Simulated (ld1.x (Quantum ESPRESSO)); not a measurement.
# How the radius of the model core shapes an RRKJ potential for Sr

One potential is built and tested. Then the radius of the model core is changed, to learn what it costs or gains.

Program: ld1.x (Quantum ESPRESSO) 7.5. Reference atom: PBE, scalar-relativistic, spherical and spin-unpolarised. All values are calculated.

7 further runs of the same task are left out: 2 that didn't finish, 5 set aside as unsound or not needed.

## Step 1: The atom and the settings

Typed settings, in words:

* element: strontium (Sr, Z = 38)
* type: norm-conserving RRKJ (Kleinman–Bylander form)
* frozen core: [Ar] 3d10
* valence charge: 10
* reference configuration: 4s2 4p6 4d0 5s1.75 5p0 (charge +0.25)
* partial waves: 4s (bound): rc 1.30 bohr; 4p (bound): rc 1.75 bohr; 4d (bound, empty): rc 3.10 bohr
* occupied shells without a wave: 5s
* local potential: all-electron potential smoothed inside 2.15 bohr (lloc = -1)
* core correction: a·sin(br)/r model core inside 1.24 bohr

An earlier all-electron run gives the scale for the radii.

All-electron outer shells of the reference configuration (PBE, scalar-relativistic, ld1.x):

```
shell  level (eV)  outermost node (bohr)  outermost maximum (bohr)
   3p     -257.63                   0.19                      0.43
   3d     -129.49                      –                      0.38
   4s      -42.36                   0.59                      1.19
   4p      -24.28                   0.61                      1.33
   5s       -4.67                   1.65                      3.62
   4d       -2.55                   0.65                      2.09
   5p       -2.25                   1.95                      4.65
```

## Step 2: The first potential

Contents of Sr.in:

```
 &input
   title='Sr', zed=38., rel=1, dft='PBE', iswitch=3,
   config='[Kr] 4d0 5s1.75 5p0',
   nld=3, rlderiv=3.35, eminld=-5.0, emaxld=5.0, deld=0.02
 /
 &inputp
   pseudotype=2, tm=.false., rho0=0.01, lloc=-1, rcloc=2.15,
   nlcc=.true., rcore=1.24,
   file_pseudopw='Sr.UPF', file_wfcaegen='ae.wfc', file_wfcncgen='nc.wfc', file_beta='beta', file_chi='chi'
 /
3
4S  1  0   2.00   0.00  1.30  1.30  0.0
4P  2  1   6.00   0.00  1.75  1.75  0.0
4D  3  2   0.00   0.00  3.10  3.10  0.0
 &test
   configts(1)='4s2 4p6 4d0 5s1.75 5p0'
 /
```

On the command line:

```
$ ld1.x < Sr.in > Sr.out
```

Output in Sr.out (without the banner and most projector matrices):

```text
     Program LD1 v.7.5
     --------------------------- All-electron run ----------------------------

     Sr
     scalar relativistic calculation

     atomic number is 38.00
     dft =PBE   lsd =0 sic =0 latt =0  beta=0.20 tr2=1.0E-14
     Exchange-correlation= PBE
                           (   1   4   3   4   0   0   0)
     mesh =1221 r(mesh) = 100.72700 a.u. xmin = -7.00 dx = 0.01250
     1 Ry =  13.60569312 eV, c = 137.03599908

     n l     nl                  e(Ry)          e(Ha)          e(eV)
     1 0     1S 1( 2.00)     -1171.4871      -585.7436    -15938.8943
     2 0     2S 1( 2.00)      -158.7205       -79.3603     -2159.5026
     2 1     2P 1( 6.00)      -141.0414       -70.5207     -1918.9663
     3 0     3S 1( 2.00)       -24.6406       -12.3203      -335.2518
     3 1     3P 1( 6.00)       -18.9351        -9.4676      -257.6257
     4 0     4S 1( 2.00)        -3.1133        -1.5567       -42.3592
     4 1     4P 1( 6.00)        -1.7842        -0.8921       -24.2747
     3 2     3D 1(10.00)        -9.5171        -4.7586      -129.4873
     4 2     4D 1( 0.00)        -0.1871        -0.0936        -2.5458
     5 0     5S 1( 1.75)        -0.3433        -0.1717        -4.6711
     5 1     5P 1( 0.00)        -0.1656        -0.0828        -2.2537

     final scf error:  1.4E-16 reached in  30 iterations

     Etot =   -6358.915014 Ry,   -3179.457507 Ha,  -86517.446273 eV

     Ekin =    6520.986493 Ry,    3260.493246 Ha,   88722.541081 eV
     Encl =  -15310.203215 Ry,   -7655.101608 Ha, -208305.926595 eV
     Eh   =    2640.076993 Ry,    1320.038496 Ha,   35920.077384 eV
     Exc  =    -209.775284 Ry,    -104.887642 Ha,   -2854.138144 eV

     normalization and overlap integrals

     s(1S/1S) =  1.000000  <r> =   0.0392  <r2> =    0.0021  r(max) =   0.0257
     s(2S/2S) =  1.000000  <r> =   0.1725  <r2> =    0.0351  r(max) =   0.1459
     s(2P/2P) =  1.000000  <r> =   0.1504  <r2> =    0.0277  r(max) =   0.1165
     s(3S/3S) =  1.000000  <r> =   0.4920  <r2> =    0.2779  r(max) =   0.4382
     s(3P/3P) =  1.000000  <r> =   0.4985  <r2> =    0.2901  r(max) =   0.4328
     s(4S/4S) =  1.000000  <r> =   1.3568  <r2> =    2.0927  r(max) =   1.1911
     s(4P/4P) =  1.000000  <r> =   1.5663  <r2> =    2.8290  r(max) =   1.3330
     s(3D/3D) =  1.000000  <r> =   0.4983  <r2> =    0.3027  r(max) =   0.3772
     s(4D/4D) =  1.000000  <r> =   3.2653  <r2> =   13.5773  r(max) =   2.0905
     s(5S/5S) =  1.000000  <r> =   4.2090  <r2> =   20.1155  r(max) =   3.6234
     s(5P/5P) =  1.000000  <r> =   5.5585  <r2> =   35.2917  r(max) =   4.6525

     ------------------------ End of All-electron run ------------------------

     --------------------- Generating NC pseudopotential ---------------------

      Generating local potential from pseudized AE potential:
      Matching radius rcloc =   2.1500

      Local pseudo, rcloc= 2.143 Estimated cut-off energy=     5.36 Ry

      Computing core charge for nlcc:

       r > 1.25 : true rho core
       r < 1.25 : rho core = a sin(br)/r    a=   1.71  b=   2.24

      Integrated core pseudo-charge :   2.81

      Wfc   4S  rcut= 1.300  Estimated cut-off energy=       27.30 Ry
      Using 4 Bessel functions for this wfc, rho(0) = 0.010
      This function has    0 nodes for 0 < r <    1.300

      Wfc   4P  rcut= 1.755  Estimated cut-off energy=       57.87 Ry
      This function has    0 nodes for 0 < r <    1.755

      Wfc   4D  rcut= 3.119  Estimated cut-off energy=       23.84 Ry
      This function has    0 nodes for 0 < r <    3.119

     ------------------- End of pseudopotential generation -------------------

     [... the all-electron block is printed once more ...]


     Computing logarithmic derivative in   3.34071
     Message from routine compute phi:
     negative determinant

      ld=  -0.170520 f2ae -0.086776 faenor  0.578208
     Computing logarithmic derivative in   3.34071
     Computing the partial wave expansion
     R is outside the sphere for l=    0 j= 0.00
     R is outside the sphere for l=    1 j= 0.00
     R is outside the sphere for l=    2 j= 0.00

     ---------------------- Testing the pseudopotential ----------------------

     Sr
     scalar relativistic calculation

     atomic number is 38.00   valence charge is 10.00
     dft =PBE   lsd =0 sic =0 latt =0  beta=0.20 tr2=1.0E-14
     mesh =1221 r(mesh) = 100.72700 xmin = -7.00 dx = 0.01250

     n l     nl             e AE (Ry)        e PS (Ry)    De AE-PS (Ry)
     1 0     4S   1( 2.00)       -3.11335       -3.11334       -0.00000
     2 1     4P   1( 6.00)       -1.78416       -1.78416        0.00000
     3 2     4D   1( 0.00)       -0.18711       -0.18711       -0.00000
     2 0     5S   1( 1.75)       -0.34332       -0.33669       -0.00663  !
     3 1     5P   1( 0.00)       -0.16565       -0.16264       -0.00300

     eps = 5.0E-16  iter =  3

     Etot =   -6358.915014 Ry,   -3179.457507 Ha,  -86517.446273 eV
     Etotps =   -62.885533 Ry,     -31.442766 Ha,    -855.601257 eV

     Ekin =      18.056402 Ry,       9.028201 Ha,     245.669871 eV
     Encl =    -116.212285 Ry,     -58.106143 Ha,   -1581.148690 eV
     Ehrt =      46.008423 Ry,      23.004211 Ha,     625.976479 eV
     Ecxc =     -10.655018 Ry,      -5.327509 Ha,    -144.968903 eV
     (Ecc =      -1.416717 Ry,      -0.708358 Ha,     -19.275415 eV)
     Epseu=      -0.083055 Ry,      -0.041527 Ha,      -1.130014 eV

     ---------------------- End of pseudopotential test ----------------------
```

Run time: 1.4 s. Hardware: 1 thread, shared host. This counts the later configuration tests of the new file too.

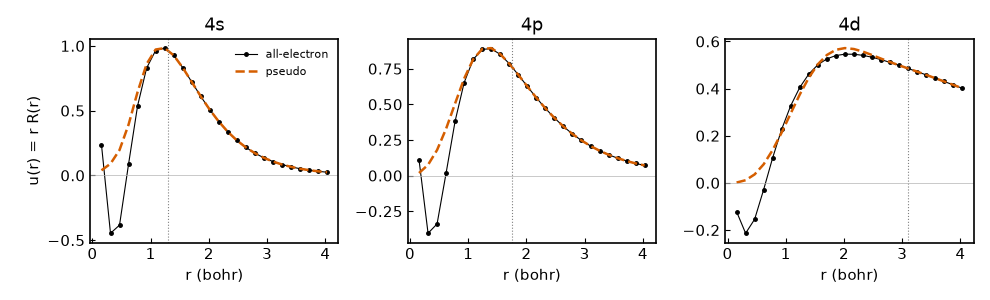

Bound waves of the atom and their pseudo partners (4s, 4p, 4d), with the matching radii dotted. The curves join 26 sampled radii, too few to resolve the innermost nodes.

## Step 3: Testing the new file in other configurations

Contents of Sr.test.in:

```
 &input
   title='Sr', zed=38., rel=1, dft='PBE', iswitch=2,
   config='[Kr] 4d0 5s1.75 5p0'
 /
 &test
   file_pseudo='Sr.UPF', nconf=8,
   configts(1)='4s2 4p6 4d0 5s1.75 5p0',
   configts(2)='4s2 4p6 4d0 5s2 5p0',
   configts(3)='4s2 4p6 4d0 5s1 5p0',
   configts(4)='4s2 4p6 4d0 5s0 5p0',
   configts(5)='4s2 4p6 4d0 5s1 5p1',
   configts(6)='4s2 4p6 4d1 5s0 5p0',
   configts(7)='4s2 4p6 4d0 5s1.5 5p0',
   configts(8)='4s2 4p6 4d1 5s1 5p0'
 /
```

On the command line:

```
$ ld1.x < Sr.test.in > Sr.test.out
```

Sr.test.out, the pseudopotential blocks:

```text
     ---------------------- Testing the pseudopotential ----------------------

     Sr
     scalar relativistic calculation

     atomic number is 38.00   valence charge is 10.00
     dft =PBE   lsd =0 sic =0 latt =0  beta=0.20 tr2=1.0E-14
     mesh =1221 r(mesh) = 100.72700 xmin = -7.00 dx = 0.01250

     n l     nl             e AE (Ry)        e PS (Ry)    De AE-PS (Ry)
     1 0     4S   1( 2.00)       -3.11335       -3.11334       -0.00000
     2 1     4P   1( 6.00)       -1.78416       -1.78416        0.00000
     3 2     4D   1( 0.00)       -0.18711       -0.18711        0.00000
     2 0     5S   1( 1.75)       -0.34332       -0.33669       -0.00663  !
     3 1     5P   1( 0.00)       -0.16565       -0.16264       -0.00300

     eps = 1.7E-15  iter = 10

     Etot =   -6358.915014 Ry,   -3179.457507 Ha,  -86517.446273 eV
     Etotps =   -62.885533 Ry,     -31.442767 Ha,    -855.601265 eV

     Ekin =      18.056402 Ry,       9.028201 Ha,     245.669863 eV
     Encl =    -116.212285 Ry,     -58.106143 Ha,   -1581.148691 eV
     Ehrt =      46.008423 Ry,      23.004211 Ha,     625.976479 eV
     Ecxc =     -10.655018 Ry,      -5.327509 Ha,    -144.968903 eV
     (Ecc =      -1.416717 Ry,      -0.708358 Ha,     -19.275415 eV)
     Epseu=      -0.083055 Ry,      -0.041527 Ha,      -1.130014 eV

     ---------------------- End of pseudopotential test ----------------------

     ---------------------- Testing the pseudopotential ----------------------

     Sr
     [...]
     n l     nl             e AE (Ry)        e PS (Ry)    De AE-PS (Ry)
     1 0     4S   1( 2.00)       -3.00610       -3.00603       -0.00007
     2 1     4P   1( 6.00)       -1.67738       -1.67732       -0.00006
     3 2     4D   1( 0.00)       -0.09418       -0.09227       -0.00191
     2 0     5S   1( 2.00)       -0.25916       -0.24962       -0.00954  !
     3 1     5P   1( 0.00)       -0.09440       -0.08812       -0.00627  !

     eps = 6.9E-15  iter = 11

     Etot =   -6358.990249 Ry,   -3179.495124 Ha,  -86518.469900 eV
     Etotps =   -62.958734 Ry,     -31.479367 Ha,    -856.597220 eV
     dEtot_ae =      -0.075235 Ry
     dEtot_ps =      -0.073201 Ry,   Delta E=      -0.002034 Ry

     [...]
     ---------------------- End of pseudopotential test ----------------------

     ---------------------- Testing the pseudopotential ----------------------

     Sr
     [...]
     n l     nl             e AE (Ry)        e PS (Ry)    De AE-PS (Ry)
     1 0     4S   1( 2.00)       -3.47143       -3.47113       -0.00030
     2 1     4P   1( 6.00)       -2.13981       -2.13969       -0.00012
     3 2     4D   1( 0.00)       -0.49904       -0.50501        0.00597  !
     2 0     5S   1( 1.00)       -0.61357       -0.61984        0.00627  !
     3 1     5P   1( 0.00)       -0.39857       -0.41166        0.01309  !

     eps = 3.4E-16  iter = 12

     Etot =   -6358.557701 Ry,   -3179.278851 Ha,  -86512.584789 eV
     Etotps =   -62.528678 Ry,     -31.264339 Ha,    -850.745998 eV
     dEtot_ae =       0.357312 Ry
     dEtot_ps =       0.356856 Ry,   Delta E=       0.000457 Ry

     [...]
     ---------------------- End of pseudopotential test ----------------------

     ---------------------- Testing the pseudopotential ----------------------

     Sr
     [...]
     n l     nl             e AE (Ry)        e PS (Ry)    De AE-PS (Ry)
     1 0     4S   1( 2.00)       -4.02216       -4.01512       -0.00704  !
     2 1     4P   1( 6.00)       -2.68392       -2.67856       -0.00536  !
     3 2     4D   1( 0.00)       -0.97686       -0.98827        0.01141  !
     2 0     5S   1( 0.00)       -0.99935       -1.03419        0.03484  !
     3 1     5P   1( 0.00)       -0.72096       -0.78493        0.06397  !

     eps = 2.1E-15  iter = 10

     Etot =   -6357.748724 Ry,   -3178.874362 Ha,  -86501.578090 eV
     Etotps =   -61.704464 Ry,     -30.852232 Ha,    -839.532004 eV
     dEtot_ae =       1.166290 Ry
     dEtot_ps =       1.181069 Ry,   Delta E=      -0.014779 Ry

     [...]
     ---------------------- End of pseudopotential test ----------------------

     ---------------------- Testing the pseudopotential ----------------------

     Sr
     [...]
     n l     nl             e AE (Ry)        e PS (Ry)    De AE-PS (Ry)
     1 0     4S   1( 2.00)       -3.10338       -3.09832       -0.00505  !
     2 1     4P   1( 6.00)       -1.77262       -1.76795       -0.00468
     3 2     4D   1( 0.00)       -0.15954       -0.15640       -0.00314
     2 0     5S   1( 1.00)       -0.30726       -0.29719       -0.01007  !
     3 1     5P   1( 1.00)       -0.13417       -0.12413       -0.01003  !

     eps = 4.4E-15  iter = 12

     Etot =   -6358.821266 Ry,   -3179.410633 Ha,  -86516.170764 eV
     Etotps =   -62.791369 Ry,     -31.395685 Ha,    -854.320100 eV
     dEtot_ae =       0.093748 Ry
     dEtot_ps =       0.094164 Ry,   Delta E=      -0.000416 Ry

     [...]
     ---------------------- End of pseudopotential test ----------------------

     ---------------------- Testing the pseudopotential ----------------------

     Sr
     [...]
     n l     nl             e AE (Ry)        e PS (Ry)    De AE-PS (Ry)
     1 0     4S   1( 2.00)       -3.32041       -3.32698        0.00657  !
     2 1     4P   1( 6.00)       -1.99911       -2.00499        0.00588  !
     3 2     4D   1( 1.00)       -0.40920       -0.42434        0.01513  !
     2 0     5S   1( 0.00)       -0.55275       -0.56996        0.01721  !
     3 1     5P   1( 0.00)       -0.35334       -0.37807        0.02474  !

     eps = 8.7E-15  iter = 14

     Etot =   -6358.428050 Ry,   -3179.214025 Ha,  -86510.820795 eV
     Etotps =   -62.397298 Ry,     -31.198649 Ha,    -848.958487 eV
     dEtot_ae =       0.486964 Ry
     dEtot_ps =       0.488235 Ry,   Delta E=      -0.001271 Ry

     [...]
     ---------------------- End of pseudopotential test ----------------------

     ---------------------- Testing the pseudopotential ----------------------

     Sr
     [...]
     n l     nl             e AE (Ry)        e PS (Ry)    De AE-PS (Ry)
     1 0     4S   1( 2.00)       -3.22695       -3.22701        0.00006
     2 1     4P   1( 6.00)       -1.89714       -1.89721        0.00008
     3 2     4D   1( 0.00)       -0.28596       -0.28797        0.00201
     2 0     5S   1( 1.50)       -0.43071       -0.42772       -0.00298
     3 1     5P   1( 0.00)       -0.24050       -0.24184        0.00134

     eps = 3.9E-15  iter = 10

     Etot =   -6358.818329 Ry,   -3179.409165 Ha,  -86516.130813 eV
     Etotps =   -62.790057 Ry,     -31.395028 Ha,    -854.302244 eV
     dEtot_ae =       0.096685 Ry
     dEtot_ps =       0.095476 Ry,   Delta E=       0.001208 Ry

     [...]
     ---------------------- End of pseudopotential test ----------------------

     ---------------------- Testing the pseudopotential ----------------------

     Sr
     [...]
     n l     nl             e AE (Ry)        e PS (Ry)    De AE-PS (Ry)
     1 0     4S   1( 2.00)       -2.93437       -2.92979       -0.00459
     2 1     4P   1( 6.00)       -1.61214       -1.60723       -0.00491
     3 2     4D   1( 1.00)       -0.06696       -0.06427       -0.00269
     2 0     5S   1( 1.00)       -0.24182       -0.23491       -0.00691  !
     3 1     5P   1( 0.00)       -0.08957       -0.08472       -0.00485

     eps = 8.9E-15  iter = 20

     Etot =   -6358.819402 Ry,   -3179.409701 Ha,  -86516.145411 eV
     Etotps =   -62.793633 Ry,     -31.396816 Ha,    -854.350896 eV
     dEtot_ae =       0.095612 Ry
     dEtot_ps =       0.091900 Ry,   Delta E=       0.003711 Ry

     [...]
     ---------------------- End of pseudopotential test ----------------------
```

Energies count from the reference configuration 4s2 4p6 4d0 5s1.75 5p0; the error is all-electron less pseudo.

```tsv
valence configuration	charge	ΔE all-electron (eV)	error AE − PS (meV)
4s2 4p6 4d0 5s2 5p0	0	-1.024	-28
4s2 4p6 4d0 5s1 5p0	+1	4.861	+6.2
4s2 4p6 4d0 5s0 5p0	+2	15.868	-201
4s2 4p6 4d0 5s1 5p1	0	1.276	-5.7
4s2 4p6 4d1 5s0 5p0	+1	6.625	-17
4s2 4p6 4d0 5s1.5 5p0	+0.5	1.315	+16
4s2 4p6 4d1 5s1 5p0	0	1.301	+50
```

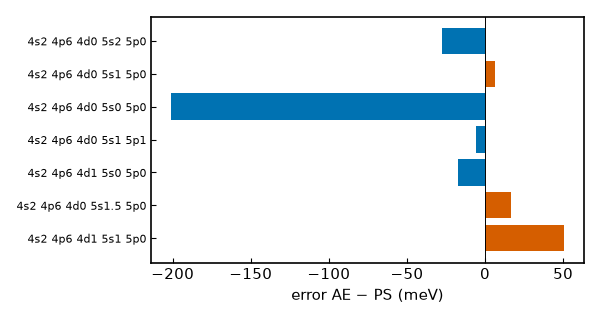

Error of the potential in each test configuration.

## Step 4: Scattering by logarithmic derivatives

Taken from the files of the generation run. The phase is arctan(r·u′/u) with u = r·R, unwrapped, with energies in Ry. A pole is an energy at which the radial function vanishes at the test radius. The pseudo phase is shifted by a multiple of π to meet the all-electron one at the reference energy. Levels narrower than the energy grid can be missing from the poles. The last column is the largest difference on the grid between −1 and +1 Ry.

| channel | radius (bohr) | reference (Ry) | poles AE | poles PS | window around the reference with phases within 0.05 rad (Ry) | largest difference near zero (rad) |
| --- | --- | --- | --- | --- | --- | --- |
| s | 3.34 | -3.11 | -3.09, 1.39 | -3.09, 1.51 | below -0.4 | 0.093 |
| p | 3.34 | -1.78 | -1.72, 2.26 | -1.72, 2.52 | below 0.0 | 0.175 |
| d | 3.34 | -0.19 | 0.28, 3.94 | 0.29, 4.14 | below 1.3 | 0.021 |

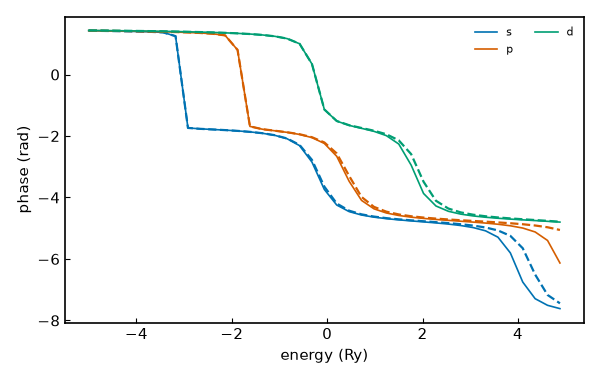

All-electron (solid) and pseudo (dashed) phases against energy.

[end of part 1 of 2]
